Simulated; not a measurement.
# How fast states decay through RbSr2LiP2

Wanted: the relaxed cell of RbSr2LiP2, its band edges and its decay constants. It is built by putting Rb for part of the Li in the SrLiP structure of space group P6_3/mmc, with the volume rescaled by atomic radii. The parent structure comes from the Materials Project.

Program: an electronic-structure code. Level of theory: PBEsol DFT, plane waves, PAW files, in the first sound run; inputs show where later runs differ. Results are calculated unless marked as measured.

The structure was built from a prototype and need not be the compound's stable phase.

### 1. Set-up

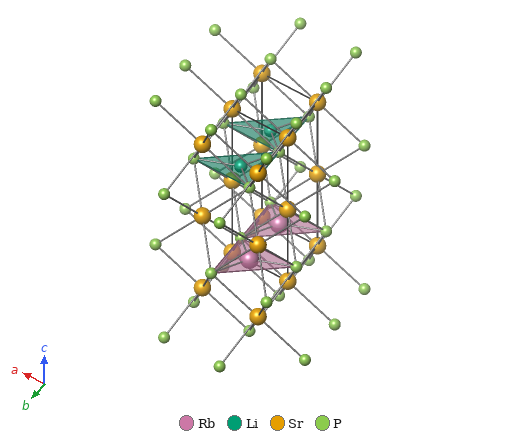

Start, viewed from a free direction; rubidium pink, lithium teal, strontium orange, phosphorus green. 1×2×1 cells are drawn. Some periodic images of atoms are drawn too.

### 2. Cell and atoms at rest

The substituted atoms don't fit the parent's cell, so cell and atoms relax together. A small smearing keeps the run stable in case the gap closes on the way.

The input, input.yaml:

```yaml
crystal:
  lattice:
    - [4.6577057838, 0.0, 0.0]
    - [-2.3288528919, 4.0336915322, 0.0]
    - [0.0, 0.0, 8.5681315114]
  atoms:
    - { symbol: Rb, position: [0.3333333333, 0.6666666667, 0.25] }
    - { symbol: Li, position: [0.6666666667, 0.3333333333, 0.75] }
    - { symbol: Sr, position: [0.0, 0.0, 0.0] }
    - { symbol: Sr, position: [0.0, 0.0, 0.5] }
    - { symbol: P, position: [0.3333333333, 0.6666666667, 0.75] }
    - { symbol: P, position: [0.6666666667, 0.3333333333, 0.25] }
kpoints:
  mp_grid: { grid: [6, 6, 4] }
scf:
  occupations: { method: gaussian, width: 0.03 }
hamiltonian:
  xc: pbesol
output:
  forces: true
  stress: true
relax:
  f_tol: 0.02
  max_steps: 60
  cell: {}
```

The run is started by

```sh
dft run input.yaml --threads 2 --pin off --max-ram 4096MiB --backend cpu --events-out ev --progress --plain --runs-dir out
```

Numbers of over 12 decimals in the logs are rounded to 6 here.

The program printed:

```text
Engine: dft, aarch64-unknown-linux-gnu
Pseudopotentials: kind: paw
Pseudopotential: Rb, paw, valence charge 9, recommended cutoff 420 eV (normal), Rb.paw
Pseudopotential: Li, paw, valence charge 3, recommended cutoff 420 eV (normal), Li.paw
Pseudopotential: Sr, paw, valence charge 10, recommended cutoff 420 eV (normal), Sr.paw
Pseudopotential: P, paw, valence charge 5, recommended cutoff 420 eV (normal), P.paw
Functional definition: PBEsol
  exchange = pbesol_x
  correlation = pbesol_c
Crystal: 6 atoms, lattice volume = 160.976 Å³
Basis set: ecut = 420 eV, 3179 PW (Γ), exchange–correlation on 64×64×120 points (8 copies of the dense FFT grid, shifted against one another)
Bands: 27, of which v1, the nominal top of the filled ones, is band 21 counted from 1 (20 counted from 0)
Symmetry: 12 space group operations
Space group: P-6m2 (ITA 187), of the structure as read, at distance tolerance 5.4e-5 Å
k-points: 21 of 144 (time reversal used)
Non-local potential: Rb, projectors of the file, l = 0: 3, l = 1: 2, l = 2: 2
Non-local potential: Li, projectors of the file, l = 0: 3, l = 1: 2, l = 2: 1
Non-local potential: Sr, projectors of the file, l = 0: 3, l = 1: 2, l = 2: 2
Non-local potential: P, projectors of the file, l = 0: 2, l = 1: 2, l = 2: 2
PAW form: soft (Blöchl's): semilocal exchange-correlation on the pseudo side does not see the compensation charge
PAW frozen core: Rb, regenerated for the run's functional, and the local potential with it (the file was generated under x = pbe(κ = 0.804, μ = 0.219515), c = pbe(β = 0.066725))
PAW frozen core: Sr, regenerated for the run's functional, and the local potential with it (the file was generated under x = pbe(κ = 0.804, μ = 0.219515), c = pbe(β = 0.066725))
PAW frozen core: P, regenerated for the run's functional, and the local potential with it (the file was generated under x = pbe(κ = 0.804, μ = 0.219515), c = pbe(β = 0.066725))
PAW one-centre angular grid: Rb, 110 points (default); XC on 64 Gauss nodes
PAW one-centre angular grid: Li, 110 points (default); XC on 64 Gauss nodes
PAW one-centre angular grid: Sr, 110 points (default); XC on 64 Gauss nodes
PAW one-centre angular grid: P, 110 points (default); XC on 64 Gauss nodes
Initial density: superposition of atomic densities (neutral atoms: chi_scale 0, normalization atom), corrected by the library's trained network
Initial wavefunctions: pseudopotential atomic-orbital guess
Functional: x = pbesol(κ = 0.804, μ = 0.123457), c = pbesol(β = 0.046)
SCF iter   1: F=—  HF=-11886.859499 eV  |F-HF|=—  |Δ(HF+E_count)|=         —  Δρ=3.94e-3  dr2=5.17e-2  ethr=1.77e-3  ⟨swp⟩=12.8  Hψ=3983  notcnv=0  defer=1
preconditioner: auto → Resta (q_TF=auto, 2.181 Å⁻¹)  ε∞=4.1  [insulator: Δε(μ)=0.213 eV  Ē_g=7.779 eV  σ=0.030 eV  W_gap=0.84  n_scr=34 (ndim 8)  ℏωp=13.7 eV  f_vac=0.000  D(μ)=1.15/eV (n_scr^D=2)  ε∞_Penn≈4.1]
SCF iter   2: F=—  HF=-11886.847576 eV  |F-HF|=—  |Δ(HF+E_count)|=   1.19e-2  Δρ=1.53e-3  dr2=7.55e-3  ethr=1.23e-4  ⟨swp⟩=3.0  Hψ=1031  notcnv=0  defer=27
SCF iter   3: F=—  HF=-11886.845919 eV  |F-HF|=—  |Δ(HF+E_count)|=   1.66e-3  Δρ=5.06e-4  dr2=8.65e-4  ethr=1.80e-5  ⟨swp⟩=2.0  Hψ=678  notcnv=0  defer=28
SCF iter   4: F=—  HF=-11886.845754 eV  |F-HF|=—  |Δ(HF+E_count)|=   1.65e-4  Δρ=9.99e-5  dr2=2.71e-5  ethr=2.06e-6  ⟨swp⟩=2.9  Hψ=971  notcnv=0  defer=28
SCF iter   5: F=—  HF=-11886.845750 eV  |F-HF|=—  |Δ(HF+E_count)|=   4.48e-6  Δρ=3.44e-5  dr2=3.09e-6  ethr=6.46e-8  ⟨swp⟩=2.4  Hψ=884  notcnv=0  defer=28
SCF iter   6: F=—  HF=-11886.845749 eV  |F-HF|=—  |Δ(HF+E_count)|=   2.91e-7  Δρ=9.21e-6  dr2=2.10e-7  ethr=7.35e-9  ⟨swp⟩=2.1  Hψ=732  notcnv=0  defer=29
SCF iter   7: F=-11886.845749 eV  HF=-11886.845749 eV  |F-HF|=6.78e-10  |Δ(HF+E_count)|=   1.24e-8  Δρ=2.76e-6  dr2=1.50e-8  ethr=2.38e-10  ⟨swp⟩=5.8  Hψ=2107  notcnv=0
SCF 1 converged in 7 iterations: F = -11886.845749 eV  dr2 = 1.50e-8
  greatest PAW one-centre occupation: 1.000 electrons in one spin orbital (limit 2), on the Li atom at site 1 (counted from 0), in its partial waves of l = 0
relax step   1: F+E_penalty+E_count = -11886.84574944 eV  Δ(F+E_penalty+E_count) = +0.000e0 eV  max|allowed force component| = 1.563e-1 eV/Å  Δτ_max = 0.0000 Å  P = +1.963 GPa  Ω = 160.976 Å³  (7 SCF iters, dr2 threshold 1.00e-7 eV, accepted)
Crystal: 6 atoms, lattice volume = 164.518 Å³
Basis set: ecut = 420 eV, 3171 PW (Γ), exchange–correlation on 64×64×120 points (8 copies of the dense FFT grid, shifted against one another)
Initial density: handed on by an earlier stage of this run
Initial wavefunctions: those handed on with the density
iter 1 solved again at ethr=8.70e-5 eV; its pass at ethr=3.10e-3 eV (dr2=3.65e-2 eV) is discarded
SCF iter   1: F=—  HF=-11887.389413 eV  |F-HF|=—  |Δ(HF+E_count)|=         —  Δρ=3.09e-3  dr2=3.82e-2  ethr=8.70e-5  ⟨swp⟩=3.5  Hψ=4683  notcnv=0
preconditioner: auto → Resta (q_TF=auto, 2.173 Å⁻¹)  ε∞=4.0  [insulator: Δε(μ)=0.426 eV  Ē_g=7.809 eV  σ=0.030 eV  W_gap=1.00  n_scr=34 (ndim 8)  ℏωp=13.6 eV  f_vac=0.000  D(μ)=0.00/eV (n_scr^D=0)  ε∞_Penn≈4.0]
SCF iter   2: F=—  HF=-11887.381627 eV  |F-HF|=—  |Δ(HF+E_count)|=   7.79e-3  Δρ=1.57e-3  dr2=9.93e-3  ethr=8.70e-5  ⟨swp⟩=2.1  Hψ=804  notcnv=0
SCF iter   3: F=—  HF=-11887.379335 eV  |F-HF|=—  |Δ(HF+E_count)|=   2.29e-3  Δρ=5.77e-4  dr2=1.52e-3  ethr=2.36e-5  ⟨swp⟩=2.5  Hψ=826  notcnv=0
SCF iter   4: F=—  HF=-11887.379038 eV  |F-HF|=—  |Δ(HF+E_count)|=   2.98e-4  Δρ=1.21e-4  dr2=3.49e-5  ethr=3.61e-6  ⟨swp⟩=2.0  Hψ=813  notcnv=0
SCF iter   5: F=—  HF=-11887.379054 eV  |F-HF|=—  |Δ(HF+E_count)|=   1.61e-5  Δρ=3.19e-5  dr2=2.77e-6  ethr=8.31e-8  ⟨swp⟩=2.3  Hψ=1014  notcnv=0
SCF iter   6: F=-11887.379053 eV  HF=-11887.379054 eV  |F-HF|=6.95e-8  |Δ(HF+E_count)|=   3.66e-7  Δρ=8.13e-6  dr2=1.63e-7  ethr=1.43e-9  ⟨swp⟩=6.3  Hψ=2206  notcnv=0
SCF 2 converged in 6 iterations: F = -11887.379053 eV  dr2 = 1.63e-7
  greatest PAW one-centre occupation: 0.999 electrons in one spin orbital (limit 2), on the Li atom at site 1 (counted from 0), in its partial waves of l = 0
relax step   2: F+E_penalty+E_count = -11887.37905346 eV  Δ(F+E_penalty+E_count) = -5.333e-1 eV  max|allowed force component| = 2.263e-2 eV/Å  Δτ_max = 0.0251 Å  P = -0.173 GPa  Ω = 164.518 Å³  energy of the carried Pulay correction = -1.965e-4 eV  (6 SCF iters, dr2 threshold 6.00e-7 eV, accepted)
Crystal: 6 atoms, lattice volume = 160.846 Å³
Basis set: ecut = 420 eV, 3175 PW (Γ), exchange–correlation on 64×64×120 points (8 copies of the dense FFT grid, shifted against one another)
iter 1 solved again at ethr=3.17e-5 eV; its pass at ethr=3.10e-3 eV (dr2=1.33e-2 eV) is discarded
SCF iter   1: F=—  HF=-11887.584862 eV  |F-HF|=—  |Δ(HF+E_count)|=         —  Δρ=2.02e-3  dr2=1.43e-2  ethr=3.17e-5  ⟨swp⟩=3.0  Hψ=4698  notcnv=0
preconditioner: auto → Resta (q_TF=auto, 2.181 Å⁻¹)  ε∞=4.1  [insulator: Δε(μ)=0.839 eV  Ē_g=7.856 eV  σ=0.030 eV  W_gap=1.00  n_scr=22 (ndim 8)  ℏωp=13.7 eV  f_vac=0.000  D(μ)=0.00/eV (n_scr^D=0)  ε∞_Penn≈4.1]
SCF iter   2: F=—  HF=-11887.582261 eV  |F-HF|=—  |Δ(HF+E_count)|=   2.60e-3  Δρ=1.03e-3  dr2=3.54e-3  ethr=3.17e-5  ⟨swp⟩=2.0  Hψ=725  notcnv=0
SCF iter   3: F=—  HF=-11887.581629 eV  |F-HF|=—  |Δ(HF+E_count)|=   6.31e-4  Δρ=3.84e-4  dr2=5.86e-4  ethr=8.43e-6  ⟨swp⟩=2.2  Hψ=691  notcnv=0
SCF iter   4: F=—  HF=-11887.581534 eV  |F-HF|=—  |Δ(HF+E_count)|=   9.57e-5  Δρ=7.26e-5  dr2=1.48e-5  ethr=1.39e-6  ⟨swp⟩=2.1  Hψ=763  notcnv=0
SCF iter   5: F=—  HF=-11887.581532 eV  |F-HF|=—  |Δ(HF+E_count)|=   2.08e-6  Δρ=2.17e-5  dr2=1.40e-6  ethr=3.51e-8  ⟨swp⟩=2.2  Hψ=1011  notcnv=0
SCF iter   6: F=-11887.581531 eV  HF=-11887.581531 eV  |F-HF|=1.99e-8  |Δ(HF+E_count)|=   2.19e-7  Δρ=5.65e-6  dr2=7.20e-8  ethr=1.43e-9  ⟨swp⟩=6.0  Hψ=2225  notcnv=0
SCF 3 converged in 6 iterations: F = -11887.581531 eV  dr2 = 7.20e-8
relax step   3: F+E_penalty+E_count = -11887.58153129 eV  Δ(F+E_penalty+E_count) = -2.025e-1 eV  max|allowed force component| = 5.685e-4 eV/Å  Δτ_max = 0.0069 Å  P = -0.336 GPa  Ω = 160.846 Å³  energy of the carried Pulay correction = +7.271e-6 eV  (6 SCF iters, dr2 threshold 6.00e-7 eV, accepted)
[...]
relax step   4: F+E_penalty+E_count = -11887.62694690 eV  Δ(F+E_penalty+E_count) = -4.542e-2 eV  max|allowed force component| = 6.559e-3 eV/Å  Δτ_max = 0.0045 Å  P = +0.102 GPa  Ω = 155.725 Å³  energy of the carried Pulay correction = +2.993e-4 eV  (5 SCF iters, dr2 threshold 6.00e-7 eV, accepted)
[...]
relax step   5: F+E_penalty+E_count = -11887.62854848 eV  Δ(F+E_penalty+E_count) = -1.602e-3 eV  max|allowed force component| = 6.023e-3 eV/Å  Δτ_max = 0.0025 Å  P = -0.014 GPa  Ω = 156.707 Å³  energy of the carried Pulay correction = +2.426e-4 eV  (4 SCF iters, dr2 threshold 4.44e-7 eV, accepted)
Basis set: ecut = 420 eV, 3055 PW (Γ), exchange–correlation on 72×72×100 points (8 copies of the dense FFT grid, shifted against one another)
Initial wavefunctions: pseudopotential atomic-orbital guess (no wavefunctions were taken with the density)
iter 1 solved again at ethr=8.45e-7 eV; its pass at ethr=3.10e-3 eV (dr2=3.55e-4 eV) is discarded
SCF iter   1: F=—  HF=-11887.629605 eV  |F-HF|=—  |Δ(HF+E_count)|=         —  Δρ=1.18e-4  dr2=1.58e-6  ethr=8.45e-7  ⟨swp⟩=4.0  Hψ=5654  notcnv=0
preconditioner: auto → Resta (q_TF=auto, 2.191 Å⁻¹)  ε∞=4.1  [insulator: Δε(μ)=0.614 eV  Ē_g=7.922 eV  σ=0.030 eV  W_gap=1.00  n_scr=22 (ndim 8)  ℏωp=13.9 eV  f_vac=0.000  D(μ)=0.00/eV (n_scr^D=0)  ε∞_Penn≈4.1]
SCF iter   2: F=—  HF=-11887.629622 eV  |F-HF|=—  |Δ(HF+E_count)|=   1.72e-5  Δρ=6.03e-5  dr2=4.51e-7  ethr=3.77e-9  ⟨swp⟩=2.7  Hψ=1059  notcnv=0
SCF iter   3: F=—  HF=-11887.629628 eV  |F-HF|=—  |Δ(HF+E_count)|=   6.33e-6  Δρ=2.53e-6  dr2=1.52e-8  ethr=1.07e-9  ⟨swp⟩=2.0  Hψ=1008  notcnv=0
SCF iter   4: F=—  HF=-11887.629628 eV  |F-HF|=—  |Δ(HF+E_count)|=   2.34e-9  Δρ=1.35e-6  dr2=2.28e-9  ethr=3.61e-11  ⟨swp⟩=2.0  Hψ=729  notcnv=0
SCF iter   5: F=—  HF=-11887.629628 eV  |F-HF|=—  |Δ(HF+E_count)|=   1.69e-9  Δρ=2.83e-7  dr2=2.22e-10  ethr=5.44e-12  ⟨swp⟩=2.1  Hψ=738  notcnv=0
SCF iter   6: F=-11887.629628 eV  HF=-11887.629628 eV  |F-HF|=1.82e-12  |Δ(HF+E_count)|=  5.46e-12  Δρ=1.01e-7  dr2=1.35e-11  ethr=1.00e-12  ⟨swp⟩=6.1  Hψ=2212  notcnv=0
SCF 6 converged in 6 iterations: F = -11887.629628 eV  dr2 = 1.35e-11
relax step   6: F+E_penalty+E_count = -11887.62962830 eV  Δ(F+E_penalty+E_count) = -1.080e-3 eV  max|allowed force component| = 5.946e-3 eV/Å  Δτ_max = 0.0000 Å  P = -0.000 GPa  Ω = 156.707 Å³  stress off target by 4.66e-2 GPa  SCF on the basis re-selected at this cell (its energy is not comparable with the rows above)  (6 SCF iters)
basis re-selected at this cell: Δ(F+E_penalty+E_count) = -1.080e-3 eV, ΔP = +0.014 GPa vs the last step (what re-selecting the basis moved, of the pressure what is left beyond the Pulay correction that the steps carried, after the strain that the cell walked since its last selection, with what the two solves' SCF thresholds leave and, on support functions, any second-order correction that the steps lacked; it is no measure of the basis error at this ecutwfc). The dense FFT grid was sized anew with the basis: this SCF ran on 36×36×50 points, the steps before it on 32×32×60, so part of this shift can come from that change (see relax.cell in the input reference). [rest of the remark cut]
SCF converged after 6 iterations
Free energy (F): -11887.629628 eV
Harris-Foulkes:  -11887.629628 eV  (|F-HF|=1.82e-12)
Internal energy: -11887.629628 eV  (E = F + TS)
E sigma→0 (E₀):  -11887.629628 eV
Fermi energy:    7.177775 eV
--- Per-component energies (eV) ---
  E_band       = -331.039576
  E_kinetic    = 844.437249
  E_local      = -2065.478913  (includes V_loc(G=0)·N_el)
  E_nonlocal   = 616.431257
  E_hartree    = 508.586969
  E_xc         = -605.828735
  E_vxc        = -595.443031  (∫ρ·V_xc dr)
  E_paw        = -8985.965966  (= ΣΔE_a)
  E_vpaw       = -148.160048  (= ΣTr[D̂ρ^β])
  E_aug_tail   = 0.000017  (compensation charges beyond the density's cutoff)
  E_ewald      = -2200.296064
  E_core_change = 0.484558  (= ΣΔE_core)
  E_smearing   = -0.000000  (= −TS)
  E_closure    = 0.000000  (closes the sum)
  Σ components = -11887.629628   (vs F -11887.629628, Δ=0.00e0)
--- Forces (eV/Å), atoms counted from 1 ---
  atom   1  Rb    -0.00000000     0.00000000     0.00000000
  atom   2  Li     0.00000000     0.00000000     0.00000000
  atom   3  Sr    -0.00000000     0.00000000    -0.00594584
  atom   4  Sr    -0.00000000    -0.00000000     0.00594584
  atom   5  P      0.00000000     0.00000000     0.00000000
  atom   6  P      0.00000000     0.00000000     0.00000000
  max |Σ_I F_I| component: 1.41e-16 eV/Å
--- Stress (GPa, compression-positive) ---
        0.022610       0.000000       0.000000
        0.000000       0.022610       0.000000
        0.000000       0.000000      -0.046629
  P = ⅓ Tr σ = -0.0005 GPa (-0.005 kbar)
--- Relaxed structure (5 steps of the walk, 5 accepted, 1 SCFs on fresh bases) ---
  F+E_penalty+E_count = -11887.62962830 eV   max|allowed force component| = 5.946e-3 eV/Å   (the final SCF, on the basis selected at the relaxed cell)
  cell:  # Å, volume = 156.7074 Å³
    - [4.933799, 0, 0.0]
    - [-2.466900, 4.272795, 0.0]
    - [0.0, 0.0, 7.433546]
  atoms:
    - { symbol: Rb, position: [0.333333, 0.666667, 0.250000] }
    - { symbol: Li, position: [0.666667, 0.333333, 0.750000] }
    - { symbol: Sr, position: [0, 0, -0.00398439] }
    - { symbol: Sr, position: [0, 0, 0.503984] }
    - { symbol: P, position: [0.333333, 0.666667, 0.750000] }
    - { symbol: P, position: [0.666667, 0.333333, 0.250000] }
```

Wall time 47 s (2 threads of Arm Neoverse N1, shared host); peak memory 0.41 GiB; 91 s of CPU time.

The steps of the relaxation:

```tsv
step	energy less that of the first step (eV)	largest force component (eV/Å)	pressure (GPa)	volume (Å³)
1	0.0000	0.1563	1.96	160.98
2	-0.5333	0.0226	-0.17	164.52
3	-0.7358	0.0006	-0.34	160.85
4	-0.7812	0.0066	0.10	155.73
5	-0.7828	0.0060	-0.01	156.71
6*	-0.7839	0.0059	0.00	156.71
```

Relaxation steps marked * repeat the geometry before them on a plane-wave basis chosen anew for their cell, so energy and pressure can jump there.

The run keeps the 12 symmetry operations that it works with, so distortions that break them were not tested.

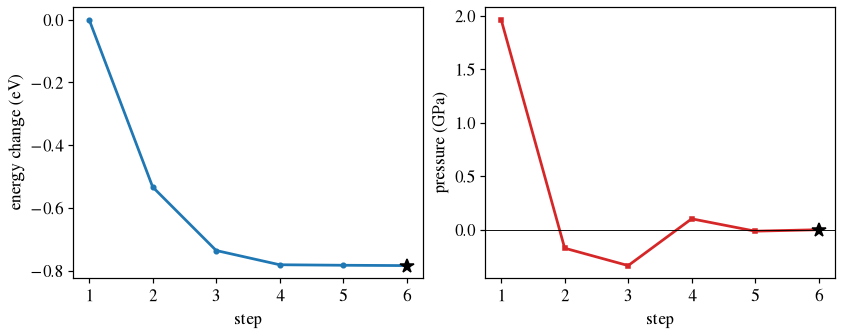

Energy and pressure along the relaxation. Stars mark steps on a basis chosen anew.

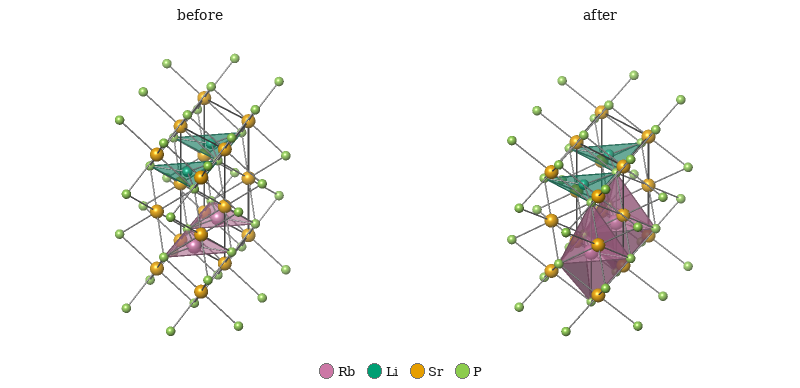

Before and after, at one scale.

```tsv
cell as run	before	after	change
a (Å)	4.658	4.934	+5.9 %
b (Å)	4.658	4.934	+5.9 %
c (Å)	8.568	7.434	-13.2 %
volume (Å³/atom)	26.83	26.12	-2.7 %
```

The atoms that moved most (Å, as changes of fractional coordinates times the final cell):

```tsv
atom	dx	dy	dz	length
Sr3	0.000	0.000	-0.030	0.030
Sr4	0.000	0.000	0.030	0.030
```

Final coordinates:

```xyz
6
Lattice="4.9338 0.0000 0.0000 -2.4669 4.2728 0.0000 0.0000 0.0000 7.4335" Properties=species:S:1:pos:R:3 pbc="T T T"
Rb    0.0000    2.8485    1.8584
Li    2.4669    1.4243    5.5752
Sr    0.0000    0.0000   -0.0296
Sr    0.0000    0.0000    3.7464
P     0.0000    2.8485    5.5752
P     2.4669    1.4243    1.8584
```

Numbers from this step:

| Item | Value |
| --- | --- |
| free energy | -11887.6296 eV |
| Fermi energy | 7.178 eV |
| pressure | -4.70e-4 GPa |

The largest force component on a free atom ends at 0.0059 eV/Å.

### 3. Band edges

The energy window and the wavevectors of the next steps follow from the band edges, so these are searched first, off the mesh as well.

The input, input.yaml:

```yaml
crystal:
  lattice:
    - [4.9337990045, 0.0, 0.0]
    - [-2.4668995022, 4.2727952751, 0.0]
    - [0.0, 0.0, 7.433546031]
  atoms:
    - { symbol: Rb, position: [0.3333333333, 0.6666666667, 0.25] }
    - { symbol: Li, position: [0.6666666667, 0.3333333333, 0.75] }
    - { symbol: Sr, position: [0.0, 0.0, -0.0039843932] }
    - { symbol: Sr, position: [0.0, 0.0, 0.5039843932] }
    - { symbol: P, position: [0.3333333333, 0.6666666667, 0.75] }
    - { symbol: P, position: [0.6666666667, 0.3333333333, 0.25] }
kpoints:
  mp_grid: { grid: [6, 6, 4] }
  band_path: { path: [VBM, CBM], npoints: 30 }
scf:
  occupations: { method: fixed }
hamiltonian:
  xc: pbesol
output:
  eigenvalues: true
  write_potential: true
  write_density: true
  volumetric_format: npy
```

The program printed:

```text
[...]
Crystal: 6 atoms, lattice volume = 156.707 Å³
Basis set: ecut = 420 eV, 3055 PW (Γ)
Bands: 27, of which v1, the nominal top of the filled ones, is band 21 counted from 1 (20 counted from 0)
Symmetry: 12 space group operations
[...]
k-points: 21 of 144 (time reversal used)
[...]
SCF iter   1: F=—  HF=-11887.640917 eV  |F-HF|=—  |Δ(HF+E_count)|=         —  Δρ=3.61e-3  dr2=4.84e-2  ethr=1.77e-3  ⟨swp⟩=6.6  Hψ=2727  notcnv=0  defer=77
[...]
SCF iter   7: F=-11887.629633 eV  HF=-11887.629633 eV  |F-HF|=2.42e-9  |Δ(HF+E_count)|=   8.18e-9  Δρ=1.60e-6  dr2=7.66e-9  ethr=2.38e-10  ⟨swp⟩=14.7  Hψ=3563  notcnv=0
SCF 1 converged in 7 iterations: F = -11887.629633 eV  dr2 = 7.66e-9
[...]
NSCF: frozen V_eff on 28 k-points
[...]
SCF converged after 7 iterations
Free energy (F): -11887.629633 eV
[...]
Internal energy: -11887.629633 eV  (E = F + TS)
E sigma→0 (E₀):  -11887.629633 eV
Fermi energy:    6.870455 eV
[...]
--- Band table (eV; the first three rows and the last of 21) ---
  k-point 0: bands = [... 17 lower, 5.1764, 6.0638, 6.0638, 6.8705, 7.4851, 8.0449, 8.6861, 8.6861, ... 2 higher]
  k-point 1: bands = [... 17 lower, 5.2728, 5.8851, 5.8851, 6.0661, 7.8387, 8.6386, 8.6386, 8.9563, ... 2 higher]
  k-point 2: bands = [... 17 lower, 5.4923, 5.4923, 5.5936, 5.5936, 8.5805, 8.6203, 8.6203, 8.8873, ... 2 higher]
  k-point 20: bands = [... 17 lower, 5.2926, 5.6298, 5.7460, 6.3615, 8.7868, 9.3184, 9.5860, 9.7419, ... 2 higher]
```

Wall time 36 s (2 threads); peak memory 0.38 GiB; 70 s of CPU time.

This step gave:

* Fermi energy: 6.870 eV
* gap on the k-mesh: 0.6147 eV
* gap on path: 0.6147 eV, by band count; negative where bands overlap
* direct gap on path: 0.6147 eV
* edge places on path: 0, 0 1/A along the path

Levels at VBM (eV): -2.45, -1.69, -1.69, -0.81, -0.81, 0.00, 0.61, 1.17, 1.82, 1.82, 2.08, 2.08.

The searched edges give 0.615 eV, as on the mesh.

(Continued in part 2 of 3.)

[Logs are printed without paths, hosts, clocks, repeated set-up lines and the standing remarks that a program may print on its own settings, such as how far it seeks lower states.]

[Hosts, paths, dates, database ids (printed as entryN), source tags and the programs' standing remarks are cut or masked in the printed files.]
